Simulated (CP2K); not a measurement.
# C 1s spectrum of formylketene

The C K edge of one free molecule of formylketene (C₃H₂O₂), computed by linear-response time-dependent DFT in CP2K (PBE with 45 % exact exchange, aug-cc-pVDZ basis) at a relaxed geometry; the core level is corrected by the GW2X method. Each line is drawn as a Gaussian of 0.5 eV full width. Dashed lines mark the ionisation thresholds.

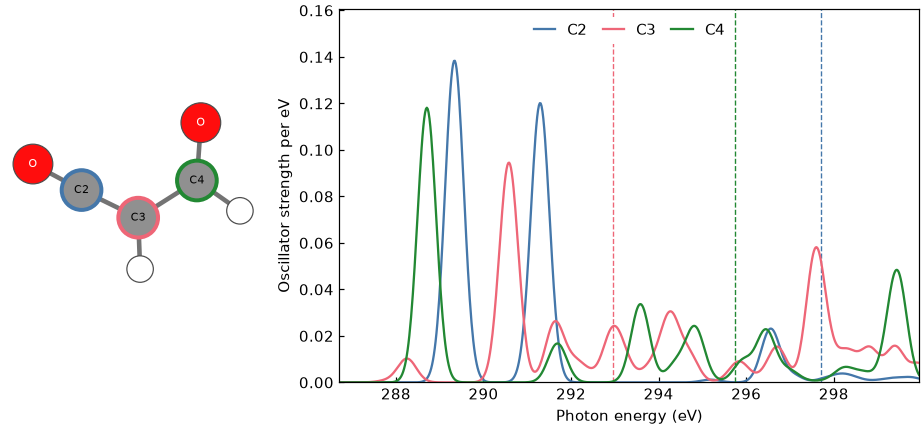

**Which C atom has its first maximum at the lowest photon energy?** C3 (bonded to two C and H), at 288.3 eV.

**How far apart are the first maxima of C3 and C2?** 1.1 eV.

The level of C2 is the deepest: its ionisation energy, 297.7 eV, exceeds that of C3 by 4.8 eV. Against measured spectra such C 1s lines come out up to 2.5 eV too high, by how much varies from molecule to molecule. Vibrations aren't included. Lines above the threshold stand for a continuum and depend on the basis set.

Measured cost: 21 s on 2 threads of Arm Neoverse V1, shared host (CP2K, core-level spectrum, PBEh(45%), all-electron, C3H2O2, 7 atoms, basis aug-cc-pVDZ).
